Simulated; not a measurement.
# CCl2F2: a trial structure relaxed, part 3 of 3

Aim: relax CCl2F2 from this start, BaMn2P2 type (I4/mmm, No. 139), and see where it ends.

DFT PBE, scalar-relativistic, plane waves, PAW.

## (4) Relaxing cell and atoms

Input file input.yaml:

```yaml
crystal:
  lattice:
    - [-1.661928271, 1.661928271, 8.1500259005]
    - [1.661928271, -1.661928271, 8.1500259005]
    - [1.661928271, 1.661928271, -8.1500259005]
  atoms:
    - { symbol: C, position: [0.0, 0.0, 0.0], spin: 0.44 }
    - { symbol: Cl, position: [0.75, 0.25, 0.5] }
    - { symbol: Cl, position: [0.25, 0.75, 0.5] }
    - { symbol: F, position: [0.4273692078, 0.4273692078, 0.0] }
    - { symbol: F, position: [0.5726307922, 0.5726307922, 0.0] }
basis:
  ecutwfc: 420
kpoints:
  mp_grid: { grid: [16, 16, 16] }
hamiltonian:
  xc: pbe
scf:
  occupations: { method: gaussian, width: 0.1 }
output:
  forces: true
  stress: true
  eigenvalues: true
  populations: true
  write_density: true
  write_potential: true
  elf: true
  volumetric_format: npy
magnetization:
  spin_polarized: true
relax:
  adjacent_minimum: "off"
  f_tol: 0.01
  max_steps: 80
  cell: { stress_tol: 0.05 }
```

On the command line:

```sh
$ dft run input.yaml --threads 1 --pin off --max-ram 2560MiB --backend cpu --events-out ev --progress --plain --runs-dir out
```

Standard output:

```text
Warning: RAYON_NUM_THREADS=1 ignored (pool sized by the plan → 1); use --threads N
basis.fft_grid_basis auto: the FFT boxes are laid along the combinations [[1, -1, 0], [0, 1, 0], [1, 0, 1]] of the cell's own vectors, 4.701, 8.482 and 3.324 Å long. The dense box has 32×60×24 points. Along the cell's own vectors, as sized, it would have 60×60×60, 4.69 times as many. Of the 16 symmetry operations that the crystal satisfies within crystal.symmetry.tolerance (time reversal apart; of a slab, those that keep its plane) the dense box along the cell's own vectors carries 16, and the one as laid loses 14 of those. basis.fft_grid_basis: typed keeps the cell's own vectors: state it where this run's energies or levels are differenced outside the engine with another run's, or held beside a run that keeps those vectors. Those combinations have planes normal to reciprocal vector 3, as the cell's own vectors have. Each planar average written beside output.write_density, output.write_potential has a row for each plane of the box: 24. The volumetric files lie along those combinations, not along the cell's own vectors: a cube or XSF file states them, and fields.json those of NumPy files.
Engine: dft, x86_64-unknown-linux-gnu
Pseudopotentials: kind: paw
Pseudopotential: C, paw, valence charge 4, recommended cutoff 420 eV (normal), C.paw
Pseudopotential: Cl, paw, valence charge 7, recommended cutoff 420 eV (normal), Cl.paw
Pseudopotential: F, paw, valence charge 7, recommended cutoff 420 eV (normal), F.paw
Functional definition: PBE
  parameter kappa = 0.804
  parameter beta = 0.06672455060314922
  exchange = pbe_x(kappa = kappa, mu = beta*pi^2/3)
  correlation = pbe_c(beta = beta)
Crystal: 5 atoms, lattice volume = 90.042 Å³
Basis set: ecut = 420 eV, 1759 PW (Γ), FFT grids on a1−a2, a2, a1+a3, exchange–correlation on 64×120×48 points (8 copies of the dense FFT grid, shifted against one another)
Bands: 22, of which v1, the nominal top of the filled ones, is band 16 counted from 1 (15 counted from 0)
Symmetry: 16 space group operations
Space group: I4/mmm (ITA 139), of the structure as read, at distance tolerance 4.5e-5 Å
Magnetic group: BNS 139.531 (UNI 1191), of the structure as read, at distance tolerance 4.5e-5 Å
k-points: 349 of 4096
Non-local potential: C, projectors of the file, l = 0: 2, l = 1: 2, l = 2: 1
Non-local potential: Cl, projectors of the file, l = 0: 2, l = 1: 2, l = 2: 2
Non-local potential: F, projectors of the file, l = 0: 2, l = 1: 2, l = 2: 1
PAW form: soft (Blöchl's): semilocal exchange-correlation on the pseudo side does not see the compensation charge
PAW one-centre angular grid: C, 110 points (default); XC on 64 Gauss nodes
PAW one-centre angular grid: Cl, 110 points (default); XC on 64 Gauss nodes
PAW one-centre angular grid: F, 110 points (default); XC on 64 Gauss nodes
Starting moments: Σ|m| = 0.44 μB on 1 of 5 sites
Initial wavefunctions: pseudopotential atomic-orbital guess
Functional: x = pbe(κ = 0.804, μ = 0.2195149727645171), c = pbe(β = 0.06672455060314922)
SCF iter   1: F=—  HF=-4014.625395 eV  |F-HF|=—  |Δ(HF+E_count)|=         —  Δρ=2.78e-2 (↑2.78e-2 ↓2.10e-2)  dr2=3.38e0  dr2_m=3.28e-2  M=0.076 μB ∫|m|=0.260 μB  β_m=0.30  ethr=3.10e-3  ⟨swp⟩=8.3  Hψ=80131  notcnv=0
preconditioner: auto → Kerker (q_TF=auto, 2.296 Å⁻¹)  [metal: Δε(μ)=0.002 eV  Ē_g=10.729 eV  σ=0.100 eV  W_gap=0.01  n_scr=20 (ndim 8)  ℏωp=22.1 eV  f_vac=0.082  D(μ)=1.51/eV (n_scr^D=4)]
spin=Collinear: Kerker preconditioning applied to the charge; magnetization (m = ρ↑ − ρ↓) channel mixes plain (no charge-response kernel on spin).
SCF iter   2: F=—  HF=-4014.279670 eV  |F-HF|=—  |Δ(HF+E_count)|=   3.46e-1  Δρ=1.74e-2 (↑1.74e-2 ↓1.43e-2)  dr2=4.34e-1  dr2_m=9.90e-3  M=0.265 μB ∫|m|=0.448 μB  β_m=1.00  ethr=3.10e-3  ⟨swp⟩=2.0  Hψ=23002  notcnv=0  defer=69
SCF iter   3: F=—  HF=-4014.224546 eV  |F-HF|=—  |Δ(HF+E_count)|=   5.51e-2  Δρ=1.06e-2 (↑1.06e-2 ↓9.71e-3)  dr2=2.60e-1  dr2_m=5.49e-3  M=0.309 μB ∫|m|=0.504 μB  β_m=1.00  ethr=1.36e-3  ⟨swp⟩=2.0  Hψ=21929  notcnv=0  defer=530
SCF iter   4: F=—  HF=-4014.183921 eV  |F-HF|=—  |Δ(HF+E_count)|=   4.06e-2  Δρ=6.61e-3 (↑6.61e-3 ↓3.92e-3)  dr2=1.13e-1  dr2_m=5.55e-3  M=0.333 μB ∫|m|=0.584 μB  β_m=1.00  ethr=8.12e-4  ⟨swp⟩=2.2  Hψ=19865  notcnv=0  defer=669
SCF iter   5: F=—  HF=-4014.173494 eV  |F-HF|=—  |Δ(HF+E_count)|=   1.04e-2  Δρ=2.52e-3 (↑1.97e-3 ↓2.52e-3)  dr2=2.75e-2  dr2_m=1.31e-3  M=0.312 μB ∫|m|=0.617 μB  β_m=1.00  ethr=3.54e-4  ⟨swp⟩=2.7  Hψ=25327  notcnv=0  defer=709
SCF iter   6: F=—  HF=-4014.174052 eV  |F-HF|=—  |Δ(HF+E_count)|=   5.58e-4  Δρ=1.44e-3 (↑1.40e-3 ↓1.44e-3)  dr2=1.04e-2  dr2_m=3.00e-4  M=0.299 μB ∫|m|=0.635 μB  β_m=0.30  ethr=8.58e-5  ⟨swp⟩=1.0  Hψ=19342  notcnv=0  defer=727
Mixer restart at iter 6: flushing history
spin-set hold released at iteration 6 (site moments contracting): the magnetisation degrees of freedom join the quasi-Newton model from the next iteration; the mixer history was flushed
SCF iter   7: F=—  HF=-4014.175523 eV  |F-HF|=—  |Δ(HF+E_count)|=   1.47e-3  Δρ=1.18e-3 (↑1.18e-3 ↓1.16e-3)  dr2=8.04e-3  dr2_m=3.10e-4  M=0.297 μB ∫|m|=0.644 μB  β_m=0.51  ethr=3.25e-5  ⟨swp⟩=1.0  Hψ=14889  notcnv=0  defer=726
SCF iter   8: F=—  HF=-4014.177220 eV  |F-HF|=—  |Δ(HF+E_count)|=   1.70e-3  Δρ=8.23e-4 (↑5.38e-4 ↓8.23e-4)  dr2=1.91e-3  dr2_m=1.43e-4  M=0.285 μB ∫|m|=0.668 μB  β_m=0.58  ethr=2.51e-5  ⟨swp⟩=1.5  Hψ=18463  notcnv=0  defer=726
SCF iter   9: F=—  HF=-4014.177209 eV  |F-HF|=—  |Δ(HF+E_count)|=   1.15e-5  Δρ=9.52e-4 (↑9.52e-4 ↓2.79e-4)  dr2=1.43e-3  dr2_m=1.12e-4  M=0.282 μB ∫|m|=0.687 μB  β_m=0.56  ethr=5.96e-6  ⟨swp⟩=2.2  Hψ=17655  notcnv=0  defer=726
SCF iter  10: F=—  HF=-4014.177239 eV  |F-HF|=—  |Δ(HF+E_count)|=   3.07e-5  Δρ=2.08e-4 (↑1.64e-4 ↓2.08e-4)  dr2=1.61e-4  dr2_m=1.42e-5  M=0.283 μB ∫|m|=0.688 μB  β_m=0.56  ethr=4.47e-6  ⟨swp⟩=1.5  Hψ=19634  notcnv=0  defer=726
SCF iter  11: F=—  HF=-4014.177276 eV  |F-HF|=—  |Δ(HF+E_count)|=   3.72e-5  Δρ=8.09e-5 (↑8.09e-5 ↓6.22e-5)  dr2=1.80e-5  dr2_m=2.61e-6  M=0.281 μB ∫|m|=0.691 μB  β_m=0.78  ethr=5.04e-7  ⟨swp⟩=1.0  Hψ=14873  notcnv=0  defer=726
SCF iter  12: F=—  HF=-4014.177273 eV  |F-HF|=—  |Δ(HF+E_count)|=   3.61e-6  Δρ=3.97e-5 (↑3.97e-5 ↓1.72e-5)  dr2=2.71e-6  dr2_m=4.45e-7  M=0.280 μB ∫|m|=0.693 μB  β_m=0.89  ethr=5.63e-8  ⟨swp⟩=2.0  Hψ=17873  notcnv=0  defer=726
SCF iter  13: F=—  HF=-4014.177275 eV  |F-HF|=—  |Δ(HF+E_count)|=   1.84e-6  Δρ=1.19e-5 (↑1.19e-5 ↓3.88e-6)  dr2=3.02e-7  dr2_m=3.90e-8  M=0.280 μB ∫|m|=0.694 μB  β_m=0.95  ethr=8.47e-9  ⟨swp⟩=2.0  Hψ=21078  notcnv=0  defer=726
SCF iter  14: F=—  HF=-4014.177275 eV  |F-HF|=—  |Δ(HF+E_count)|=   2.81e-8  Δρ=2.62e-6 (↑2.62e-6 ↓1.79e-6)  dr2=1.99e-8  dr2_m=2.30e-9  M=0.280 μB ∫|m|=0.694 μB  β_m=0.97  ethr=3.13e-10  ⟨swp⟩=10.7  Hψ=98950  notcnv=0
iter 15 did not close the SCF: its close was put off until two iterations running show no level that it waits for move by more than its bar (scf_convergence_deferred on its scf_iter line)
SCF iter  15: F=-4014.177275 eV  HF=-4014.177275 eV  |F-HF|=4.92e-10  |Δ(HF+E_count)|=   9.93e-9  Δρ=6.45e-7 (↑5.27e-7 ↓6.45e-7)  dr2=1.47e-9  dr2_m=1.60e-11  M=0.280 μB ∫|m|=0.694 μB  β_m=0.99  ethr=6.21e-11  ⟨swp⟩=6.3  Hψ=73355  notcnv=0
SCF iter  16: F=-4014.177275 eV  HF=-4014.177275 eV  |F-HF|=2.32e-11  |Δ(HF+E_count)|=   1.18e-9  Δρ=1.72e-7 (↑1.72e-7 ↓1.22e-7)  dr2=2.41e-10  dr2_m=2.64e-12  M=0.280 μB ∫|m|=0.694 μB  ethr=4.61e-12  ⟨swp⟩=4.2  Hψ=71991  notcnv=0
SCF 1 converged in 16 iterations: F = -4014.177275 eV  dr2 = 2.41e-10
relax step   1: F+E_penalty+E_count = -4014.17727473 eV  Δ(F+E_penalty+E_count) = +0.000e0 eV  max|allowed force component| = 1.631e-2 eV/Å  Δτ_max = 0.0000 Å  P = -0.143 GPa  Ω = 90.042 Å³  (16 SCF iters, dr2 threshold 1.00e-7 eV, accepted)
[... 19 lines left out ...]
relax step   2: F+E_penalty+E_count = -4014.17799619 eV  Δ(F+E_penalty+E_count) = -7.215e-4 eV  max|allowed force component| = 2.648e-2 eV/Å  Δτ_max = 0.0066 Å  P = -0.062 GPa  Ω = 89.728 Å³  energy of the carried Pulay correction = +6.133e-4 eV  (9 SCF iters, dr2 threshold 1.13e-7 eV, accepted)
[... 13 lines left out ...]
relax step   3: F+E_penalty+E_count = -4014.17813615 eV  Δ(F+E_penalty+E_count) = -1.400e-4 eV  max|allowed force component| = 4.105e-3 eV/Å  Δτ_max = 0.0025 Å  P = -0.027 GPa  Ω = 89.701 Å³  energy of the carried Pulay correction = +6.679e-4 eV  (7 SCF iters, dr2 threshold 4.38e-8 eV, accepted)
[... 12 lines left out ...]
relax step   4: F+E_penalty+E_count = -4014.17747121 eV  Δ(F+E_penalty+E_count) = +6.649e-4 eV  max|allowed force component| = 4.175e-3 eV/Å  Δτ_max = 0.0000 Å  P = -0.043 GPa  Ω = 89.701 Å³  stress off target by 5.97e-2 GPa  SCF on the basis re-selected at this cell (its energy is not comparable with the rows above)  (7 SCF iters)
[... 14 lines left out ...]
relax step   5: F+E_penalty+E_count = -4014.17755388 eV  Δ(F+E_penalty+E_count) = -8.268e-5 eV  max|allowed force component| = 2.092e-4 eV/Å  Δτ_max = 0.0008 Å  P = -0.005 GPa  Ω = 89.661 Å³  energy of the carried Pulay correction = +6.875e-5 eV  (7 SCF iters, dr2 threshold 8.91e-9 eV, accepted)
[... 10 lines left out ...]
relax step   6: F+E_penalty+E_count = -4014.17747634 eV  Δ(F+E_penalty+E_count) = +7.755e-5 eV  max|allowed force component| = 1.868e-4 eV/Å  Δτ_max = 0.0000 Å  P = -0.006 GPa  Ω = 89.661 Å³  stress off target by 9.69e-3 GPa  SCF on the basis re-selected at this cell (its energy is not comparable with the rows above)  (5 SCF iters)
basis re-selected at this cell: Δ(F+E_penalty+E_count) = +7.755e-5 eV, ΔP = -0.001 GPa vs the last step (what re-selecting the basis moved, of the pressure what is left beyond the Pulay correction that the steps carried, after the strain that the cell walked since its last selection, with what the two solves' SCF thresholds leave and, on support functions, any second-order correction that the steps lacked; it is no measure of the basis error at this ecutwfc). This SCF's stress stands 9.69e-3 GPa from its target on what of the cell is left free (relax.cell.stress_tol is 5.00e-2 GPa) and its largest allowed force component is 1.87e-4 eV/Å (relax.f_tol is 1.00e-2 eV/Å): within both
SCF converged after 5 iterations
Magnetization: 0.2815 μB (16.1408 up, 15.8592 down)
Absolute magnetization: 0.6894 μB (∫|ρ↑−ρ↓|, with the PAW one-centre terms)
Spin contamination: 0.0580 ħ² per cell (⟨S²⟩ above its minimum at these occupations)
Per-site moments (μB) at R_I (Å): [(0.4065812561619654, 1.084713700852828), (6.234290539685934e-5, 0.9683051112721397), (6.234290539684168e-5, 0.9683051112721397), (-0.10007223013260652, 0.9777300737976454), (-0.10007223013260669, 0.9777300737976454)]
Free energy (F): -4014.177476 eV
Harris-Foulkes:  -4014.177476 eV  (|F-HF|=6.37e-12)
Internal energy: -4014.169133 eV  (E = F + TS)
E sigma→0 (E₀):  -4014.173305 eV
Entropy (-TS):   -0.008343 eV (-1.669 meV/atom)
Fermi energy:    1.390850 eV
--- Per-component energies (eV) ---
  E_band       = -179.320529
  E_kinetic    = 790.041811
  E_local      = -1899.032198  (includes V_loc(G=0)·N_el)
  E_nonlocal   = 234.640698
  E_hartree    = 656.854419
  E_xc         = -412.075789
  E_vxc        = -494.772966  (∫ρ·V_xc dr)
  E_paw        = -1811.831876  (= ΣΔE_a)
  E_vpaw       = -123.910879  (= ΣTr[D̂ρ^β])
  E_aug_tail   = 0.004199  (compensation charges beyond the density's cutoff)
  E_ewald      = -1572.770397
  E_smearing   = -0.008343  (= −TS)
  E_closure    = 0.000000  (closes the sum)
  Σ components = -4014.177476   (vs F -4014.177476, Δ=0.00e0)
--- Forces (eV/Å), atoms counted from 1 ---
  atom   1  C     -0.00000000    -0.00000000     0.00000000
  atom   2  Cl     0.00000000    -0.00000000     0.00000000
  atom   3  Cl    -0.00000000     0.00000000     0.00000000
  atom   4  F      0.00000000     0.00000000    -0.00018683
  atom   5  F      0.00000000    -0.00000000     0.00018683
  max |Σ_I F_I| component: 5.42e-20 eV/Å
--- Stress (GPa, compression-positive) ---
       -0.009689      -0.000000       0.000000
       -0.000000      -0.009689       0.000000
        0.000000       0.000000       0.002476
  P = ⅓ Tr σ = -0.0056 GPa (-0.056 kbar)
--- Band table (eV; the first three rows and the last of 698) ---
  k-point 0 ↑: bands = ["-19.0125", "-18.5942", "-17.6637", "-10.8479", "-7.8669", "-5.0803", "-5.0803", "-4.0396", "-0.6938", "-0.5689", "-0.5689", "0.2095", "0.2095", "0.5108", "0.9298", "1.0066", "2.5541", "2.5541", "3.1264", "3.1264", "5.9313", "8.5293"]
  k-point 1 ↑: bands = ["-19.0053", "-18.5900", "-17.5817", "-11.1024", "-7.8622", "-5.2142", "-4.6738", "-3.9675", "-0.8244", "-0.6204", "-0.3810", "-0.0202", "0.1905", "0.6821", "0.8163", "1.0852", "2.4151", "2.4541", "2.5364", "3.1771", "6.2454", "8.6340"]
  k-point 2 ↑: bands = ["-18.9854", "-18.5782", "-17.3379", "-11.7010", "-7.8425", "-5.5673", "-3.7547", "-3.6237", "-0.9311", "-0.7670", "-0.3106", "-0.1444", "0.1365", "0.5155", "0.7980", "0.8451", "1.3071", "2.1498", "2.4919", "3.3251", "7.1376", "8.9243"]
  k-point 348 ↓: bands = ["-19.1747", "-18.7783", "-17.6612", "-10.8478", "-7.1697", "-5.0801", "-5.0801", "-4.0694", "-0.6636", "-0.6636", "-0.5716", "0.0047", "0.0047", "0.5369", "0.9293", "1.9597", "2.8648", "2.8648", "3.1261", "3.1261", "5.9223", "9.0361"]
--- Relaxed structure (4 steps of the walk, 4 accepted, 2 SCFs on fresh bases) ---
  F+E_penalty+E_count = -4014.17747634 eV   max|allowed force component| = 1.868e-4 eV/Å   (the final SCF, on the basis selected at the relaxed cell)
  cell:  # Å, volume = 89.6608 Å³
    - [-1.6598669343954535, 1.6598669343954535, 8.135721879243091]
    - [1.6598669343954535, -1.6598669343954535, 8.135721879243091]
    - [1.6598669343954535, 1.6598669343954535, -8.135721879243091]
  atoms:
    - { symbol: C, position: [-3.724854521963146e-20, -3.724854521963142e-20, 3.1107384386726154e-35] }
    - { symbol: Cl, position: [0.7500000000000001, 0.24999999999999994, 0.5000000000000001] }
    - { symbol: Cl, position: [0.24999999999999994, 0.7500000000000001, 0.5000000000000001] }
    - { symbol: F, position: [0.4271651993658599, 0.4271651993658599, 5.43652619214334e-35] }
    - { symbol: F, position: [0.57283480063414, 0.57283480063414, 4.410241892751119e-35] }
--- Löwdin populations: 5 sites ---
  site symbol       q [e]    m [muB]
     0      C      3.5078     0.4882
     1     Cl      6.7989     0.0000
     2     Cl      6.7989     0.0000
     3      F      7.3666    -0.1071
     4      F      7.3666    -0.1071
  spilling = 0.005036 (of n_electrons = 32.000000)
```

Run time: 8.7 min. Hardware: 1 thread of Oxide Virtual Turin-like (Zen 5), shared host; peak memory 1.2 GiB.

Step by step:

```
step  E - E(step 1) (eV/cell)  largest force component (eV/Å)  pressure (GPa)  volume (Å³)
   1                   0.0000                          0.0163           -0.14        90.04
   2                  -0.0007                          0.0265           -0.06        89.73
   3                  -0.0009                          0.0041           -0.03        89.70
   4                  -0.0002                          0.0042           -0.04        89.70
   5                  -0.0003                          0.0002            0.00        89.66
   6                  -0.0002                          0.0002           -0.01        89.66
```

Step 1 is the start. Steps 4, 6 each repeat the geometry before them on a plane-wave basis chosen anew, so the energy can jump there without any move.

Lengths and angles in the start's conventional setting:

|  | before | after | change |
| --- | --- | --- | --- |
| a (Å) | 3.324 | 3.320 | -0.1 % |
| b (Å) | 3.324 | 3.320 | -0.1 % |
| c (Å) | 16.300 | 16.271 | -0.2 % |
| volume (Å³/atom) | 18.01 | 17.93 | -0.4 % |
| shortest distance (Å) | 2.350 | 2.347 | -0.1 % |
| space group (0.01 Å) | I4/mmm | I4/mmm | same |

Forces and stress were held to the start's 16 operations: a distortion of lower symmetry was not tested.

Site by site:

| atom | moment in the atom's sphere (μB) | Löwdin electrons |
| --- | --- | --- |
| C1 | 0.41 | 3.51 |
| Cl2 | 0.00 | 6.80 |
| Cl3 | 0.00 | 6.80 |
| F4 | -0.10 | 7.37 |
| F5 | -0.10 | 7.37 |

The Löwdin counts miss 0.16 of the 32 electrons, which the atomic orbitals do not span, so they are no charges.

The maps below are laid out on this run's own conventional cell (a, b, c = 3.320, 3.320, 16.271 Å).

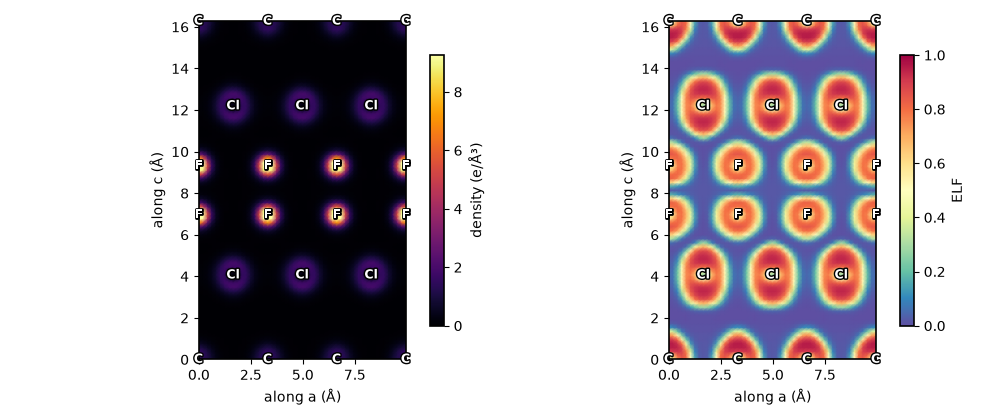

Density (left) and ELF (right) in a lattice plane of the grid's cell (edges 3.32 and 16.27 Å, at 0.000 of the third edge), which holds C and Cl and F. Only atoms in the plane are labelled; the density scale stops at 9.26 e/Å³. Both are smooth fields of the valence electrons: close to the nuclei they are not physical.

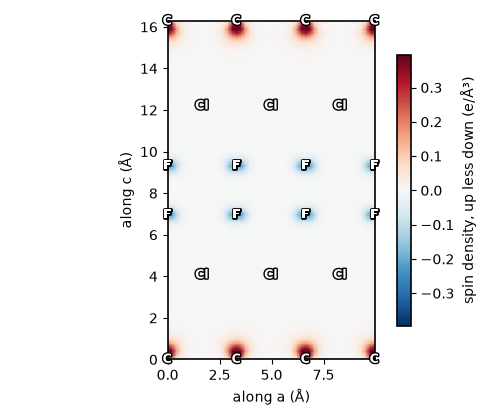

Spin density in a lattice plane of the grid's cell (edges 3.32 and 16.27 Å, at 0.000 of the third edge), which holds C and Cl and F.

The highest ELF values outside the cores: 0.96 beside C, off the lines to its neighbours, 0.8 Å from C; 0.94 beside Cl, off the lines to its neighbours, 0.8 Å from Cl; 0.85 in the shell around F, 0.6 Å from F.

## (5) A further run, with the input changed

Input file input.yaml:

```yaml
crystal:
  lattice:
    - [-1.6598669344, 1.6598669344, 8.1357218792]
    - [1.6598669344, -1.6598669344, 8.1357218792]
    - [1.6598669344, 1.6598669344, -8.1357218792]
  atoms:
    - { symbol: C, position: [0.0, 0.0, 0.0], spin: 0.44 }
    - { symbol: Cl, position: [0.75, 0.25, 0.5] }
    - { symbol: Cl, position: [0.25, 0.75, 0.5] }
    - { symbol: F, position: [0.4271651994, 0.4271651994, 0.0] }
    - { symbol: F, position: [0.5728348006, 0.5728348006, 0.0] }
basis:
  ecutwfc: 420
kpoints:
  mp_grid: { grid: [16, 16, 16] }
hamiltonian:
  xc: pbe
scf:
  occupations: { method: gaussian, width: 0.1 }
  convergence: { dr2_threshold: -1.0e-06 }
  max_iter: 60
output:
  forces: true
  eigenvalues: true
  stress: true
magnetization:
  spin_polarized: true
```

On the command line:

```sh
$ dft run input.yaml --threads 1 --pin off --max-ram 2560MiB --backend cpu --events-out ev --progress --plain --runs-dir out
```

Standard output:

```text
Error: invalid value for `scf.convergence.dr2_threshold`: must be finite and > 0; got -0.000001 eV
```

Run time: 0.08 s. Hardware: 1 thread of Oxide Virtual Turin-like (Zen 5), shared host; peak memory 0.037 GiB.

## (6) Why it ended so

The run ended at the input check. It says: «invalid value for `scf.convergence.dr2_threshold`: must be finite and > 0; got -0.000001 eV»

Look at the input: scf.convergence.dr2_threshold is -1.0e-06. The program checks this value's range before starting, and it fails the check.

Remedy: delete scf.convergence.dr2_threshold (the default then holds).

## (7) Results

What follows sums up all 3 parts. Changes of volume or cell count from the first structure of part 1.

Formation energies count from the elements, computed with the same settings in runs not shown here.

```
                          quantity                                                                       value
               cell (conventional)  a = 3.320 Å, b = 3.320 Å, c = 16.271 Å, α = 90.00°, β = 90.00°, γ = 90.00°
                       space group                                                            I4/mmm (No. 139)
                            volume                                                               17.93 Å³/atom
                   gap on the mesh                                                                none (metal)
formation energy from the elements                                                              +1.369 eV/atom
                    largest moment                                                                     0.41 μB
```

What this shows: The space group stayed I4/mmm, and from the first guess the volume went from 20.31 to 17.93 Å³/atom. The formation energy of +1.37 eV/atom is positive, so the elements lie lower than this structure; another structure of the compound can lie lower.
